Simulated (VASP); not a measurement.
# Density of states by layer: Mo(100)

A slab of 9 layers with Mo(100) faces, relaxed. A PBEsol calculation by VASP (a plane-wave cutoff of 320 eV and 10 × 10 × 1 k-points). The map gives each layer's density of states an atom. Energies come in steps of 0.2 eV.

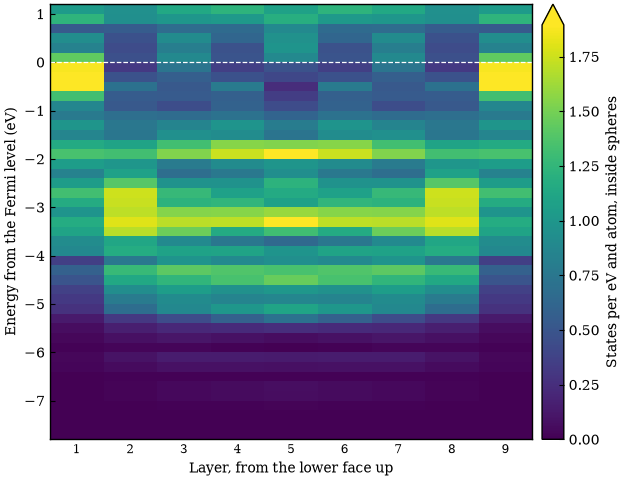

On average between −2 and 0 eV the outermost layers have 1.3 states per eV and atom, the middle layer 0.75. Between −6 and −4 eV the outermost layers have 0.26 states per eV and atom on average, the middle layer 0.77. The clean Mo(100) surface reconstructs in reality, which this small cell leaves out. Spin–orbit coupling isn't included.

The run (VASP, SCF, PBEsol, Mo, 9 atoms, k-mesh 10×10×1, cutoff 320 eV) took 95 s on 4 MPI ranks of AMD EPYC 7571, shared host.
